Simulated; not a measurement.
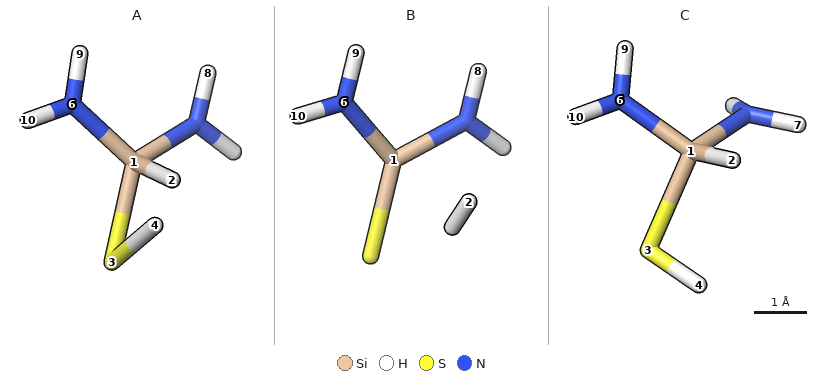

Three geometries of SiN₂H₆S: a saddle point and the two minima that it joins, in shuffled order. Style: stick. Shown at a tilt. Sticks join atoms that are closer than about 1.2 times the sum of their covalent radii (a little more with hydrogen).

Stationary points at PBE0-D4/def2-TZVP, single-point energies with CCSD(T)/CBS, RPA@PBE, B3LYP-D4, PBE-QIDH, BLYP-D4, r2SCAN-D4 (def2-TZVPP where no basis is named). The energies are electronic, without zero-point or thermal terms, and both ends are the minima reached downhill from the saddle, with any fragments still in contact. CCSD(T)/CBS stands for a frozen-core estimate: MP2 correlation extrapolated from def2-TZVPP and def2-QZVPP, CCSD(T) minus MP2 from the smaller set.

Q: Which frame is the transition state, what reaction does it lead through, and what barrier is to be expected?

A: Frame A is the saddle point. Counted by bonded pieces, C holds SiH₆SN₂ and B holds H₂ + SiH₄SN₂. From C over the saddle to B, a bond forms: H–H (2.73 → 1.02 → 0.75 Å). Bonds break: H–Si (1.49 → 1.71 → 3.43 Å), H–S (1.34 → 1.75 → 3.30 Å). The saddle has one imaginary mode, 1165i cm⁻¹. With CCSD(T)/CBS the barrier is 1.91 eV from C and 1.15 eV from B, and B lies 0.76 eV above C.

```
      level  barrier from C (eV)  barrier from B (eV)  B less C (eV)
CCSD(T)/CBS                 1.91                 1.15           0.76
    RPA@PBE                 1.99                 1.21           0.78
   B3LYP-D4                 1.86                 1.17           0.69
   PBE-QIDH                 1.87                 1.04           0.83
    BLYP-D4                 1.74                 1.15           0.59
  r2SCAN-D4                 1.67                 0.95           0.72
```

Against CCSD(T)/CBS, PBE-QIDH comes closest on the barrier from C (−0.03 eV) and r2SCAN-D4 misses most (−0.24 eV).

Timing: 18 of the runs behind this (inputs of 10 atoms) took 1.6 to 88 s of wall time each (median 3.3 s), on 4 threads (processor not recorded). For example: BLYP-D4/def2-TZVPP (3 runs), 1.6 s each; B3LYP-D4/def2-TZVPP (3 runs), 1.8 to 2.1 s each; r2SCAN-D4/def2-TZVPP (3 runs), 3 to 3.3 s each; PBE0-D4/def2-TZVP vibrational analysis (3 runs), 80 to 88 s each. Each time covers all that its run computed. The program was a development build.
